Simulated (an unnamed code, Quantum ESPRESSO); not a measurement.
## CaO (001), rock salt: a film clamped to its substrate

A thin film takes the in-plane lattice of its substrate and is free along the normal. How do the free axis and the stress follow the misfit? The strained cell has c along the film normal; unstrained it is a = 3.3706 Å, b = 3.3706 Å, c = 4.7668 Å, α = 90.00°, β = 90.00°, γ = 90.00°, with 4 atoms.

Calculated with the unnamed code, PBEsol, PAW files of the set soft_1, cutoff 600 eV, Fermi–Dirac smearing 0.02 eV, k-mesh 8×8×6, no spin polarisation, no spin-orbit coupling.

Relaxed positions at 0 %:

```csv
atom,x,y,z
Ca,0.0000,0.0000,0.0000
Ca,0.5000,0.5000,0.5000
O,0.0000,0.0000,0.5000
O,0.5000,0.5000,0.0000
```

```
ε∥ (%)   a (Å)   c (Å)  ε⊥ (%)  σ (GPa, tension positive)
    −3  3.2695  4.8461   1.664                      −9.45
    −2  3.3032  4.8185   1.085                      −5.88
     0  3.3706  4.7668   0.000                       0.00
     1  3.4043  4.7426  −0.506                       2.40
     2  3.4380  4.7196  −0.990                       4.48
     3  3.4717  4.6975  −1.452                       6.29
```

**Question.** A film of this kind shows the reflection with d = c/4 at 2θ = 80.029° (Cu Kα1, λ = 1.5406 Å). What are its in-plane strain and stress?

Least squares with y = y0 + y1 ε + y2 ε² (ε in %) gives ε⊥ = 0.001 + (−0.5191) ε + (0.0117) ε² and σ = −0.01 + (2.612) ε + (−0.174) ε² GPa. The linear terms put the ratio of free to applied strain at −0.519 and the biaxial modulus at 261 GPa.

Bragg's law gives c = 4λ/(2 sin θ) = 4.7921 Å, so ε⊥ = 0.531 %. Solving the quadratic for the root near zero gives ε∥ = −1.00 % and σ = −2.79 GPa. The run was made at −1 % and its stress is −2.75 GPa.

For a cubic crystal strained in (001), ε⊥/ε∥ = −R with R = 2C12/C11, the modulus is C11 + C12 − 2C12²/C11 = C11(1 + R/2 − R²/2), so C11 = 232 GPa and C12 = 60 GPa.

The negative ε² term means that the crystal stiffens in compression and softens in tension.

The same fit over all rows at other levels or in other programs gives the strain ratio = −0.518 with PBEsol (Quantum ESPRESSO, GBRV).

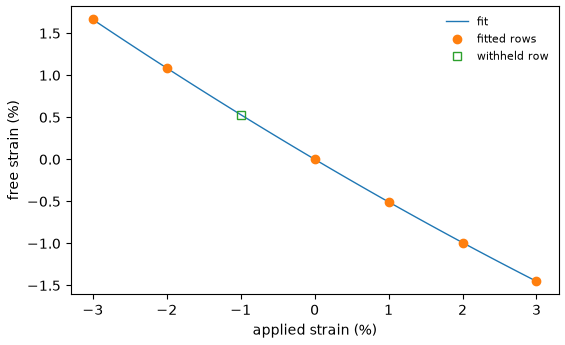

The fitted law, the rows behind it and the withheld row.

Wall times in the study that this comes from, which may hold more runs than are used here (PBEsol, CaO), on shared hosts:

| program | run | atoms | k-mesh | cutoff | hardware | runs | wall time |
| --- | --- | --- | --- | --- | --- | --- | --- |
| unnamed code | cell relaxation | 2 | 10×10×10 | 600 eV | 8 threads of Arm Neoverse N1 | 1 | 3.3 s |
| unnamed code | cell relaxation and bands | 4 | 8×8×6 | 600 eV | 8 threads of Arm Neoverse N1 | 7 | 7.8 to 11 s each |

[Logs are printed without paths, hosts, clocks, repeated set-up lines and the standing remarks that a program may print on its own settings, such as how far it seeks lower states.]

[This study's Quantum ESPRESSO runs used version 7.5.]
